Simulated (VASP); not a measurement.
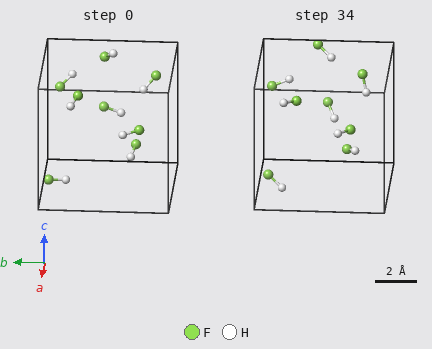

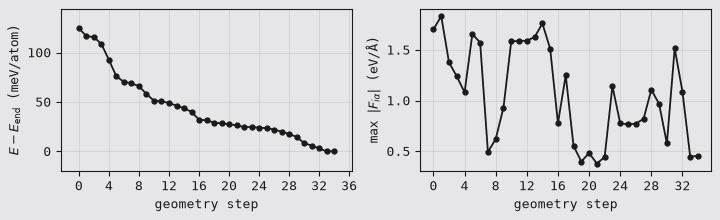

First and last geometry of a relaxation of an amorphous cell of composition HF, with the history of the run. Style: ball-and-stick. Shown: the cell of the calculation, from a free direction.

The run lets the atoms move in a fixed cell.

Theory: VASP 6.6.1, Kohn-Sham DFT of a periodic cell, PBE with D3(BJ), VASP PAW PBE potentials, recommended.

The input:
```
ALGO     = Normal         # electronic algorithm
EDIFF    = 1E-6           # SCF threshold, eV
EDIFFG   = -0.3           # ionic threshold
ENCUT    = 520            # plane-wave cutoff, eV
GGA      = PE             # functional
IBRION   = 2              # ionic algorithm
ISIF     = 2              # what is computed and relaxed
ISMEAR   = -1             # smearing method
IVDW     = 12             # dispersion correction
LASPH    = True           # aspherical terms in the spheres
LCHARG   = False          # write CHGCAR
LREAL    = Auto         
LWAVE    = False          # write WAVECAR
NELM     = 80             # most SCF steps
NSW      = 35             # ionic steps
PREC     = Accurate       # precision mode
SIGMA    = 0.02           # smearing width, eV
```

Command:
```bash
cat potpaw_PBE.64/F/POTCAR potpaw_PBE.64/H/POTCAR > POTCAR
mpirun -np 1 vasp_gam > vasp.out
```

Q: Did the run converge, and what did it change?

A: The relaxation stopped without meeting its thresholds, so the last structure isn't shown to be converged. Over 34 geometry steps the energy falls by 124 meV per atom. Largest force component: 1.7 eV/Å at the start, 0.46 eV/Å at the end. The largest move is that of an F atom, 0.65 Å along [−2 1 3]. By element the largest moves are F 0.65 Å, H 0.55 Å. The lattice vectors keep their values. Among the contacts that change: F–H 0.934 → 0.955 Å.

Limits of the set-up: the periodic images lie only 6.5 Å apart, so the values are limited by the cell's size.

The PBE+D3(BJ) relaxation behind this (16 atoms in its input) lasted 4.7 min of wall time on one MPI rank of Intel Xeon 6975P-C (Granite Rapids). The host was shared with other jobs.
